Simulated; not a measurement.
# Band structures of WSeS and WTeS

WSeS and WTeS in single layers of one structure, both computed with PBEsol. They differ in one element alone, Se and Te, which stand in one column of the periodic table. Each panel has its zero at its own valence-band top.

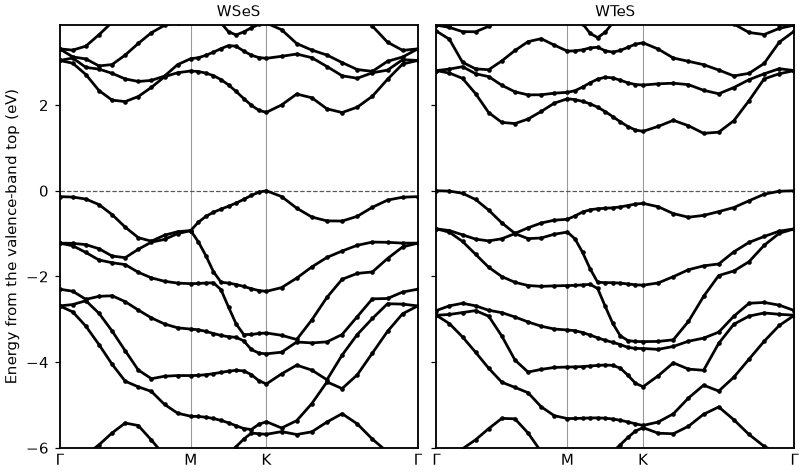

| compound | a (Å) | gap on the path (eV) | kind | valence top | conduction bottom |
| --- | --- | --- | --- | --- | --- |
| WSeS | 3.21 | 1.83 | nearly direct | K | between K and Γ (about 50 % of the way from K) |
| WTeS | 3.32 | 1.34 | indirect | Γ | between K and Γ (about 40 % of the way from K) |

From WSeS to WTeS the gap falls, from 1.83 to 1.34 eV. WSeS is nearly direct and WTeS is indirect. Spin–orbit coupling is left out, which matters most for the heaviest of them.

Measured cost of the runs behind these results (SCF and bands, PBEsol, 3 atoms, cutoff 420 eV), on shared hosts:

| formula | k-mesh | hardware | wall time |
| --- | --- | --- | --- |
| WSeS | 9×9×1 | 8 threads of AMD EPYC 9B14 (Zen 4) | 2.1 s |
| TeWS | 6×6×1 | 4 threads of Arm Neoverse V2 | 3.6 s |
